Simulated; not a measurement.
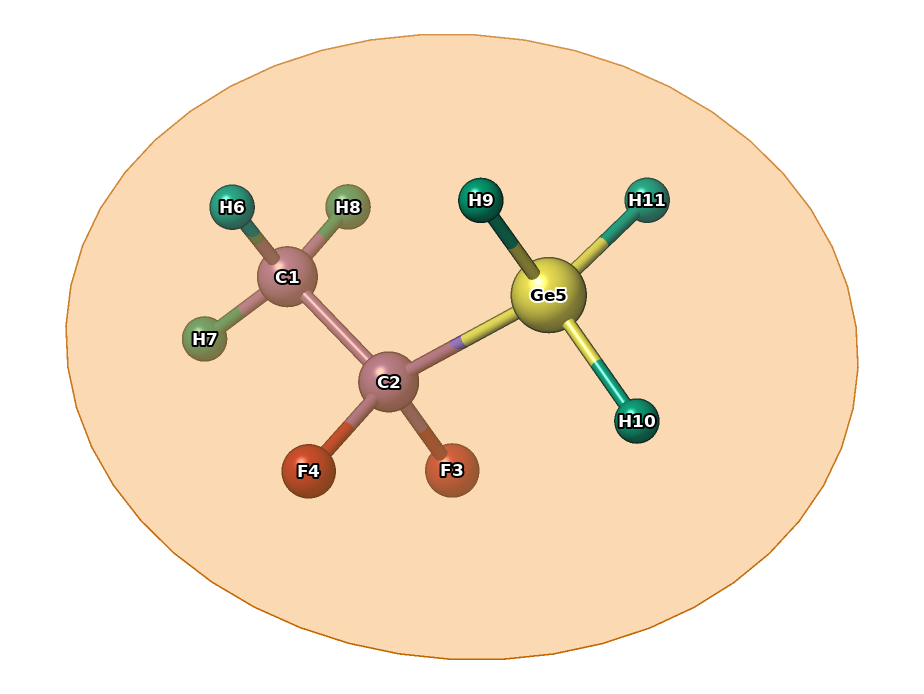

A disc through the centre of mass is drawn in. Distant atoms are faded towards the background colour. Computed geometry: PBE-D4/def2-SVP optimisation. No frequency run is at hand to confirm it as a minimum.

### Is the plane of the disc a mirror plane of the structure?

No. The point group is Cs, with 1 mirror plane, and this plane isn't one of its mirror planes.

The run behind this (11 atoms in its input) took 7.5 s (wall time) on 4 threads of Arm Neoverse V2. The host was shared with other jobs. The program was a development build.
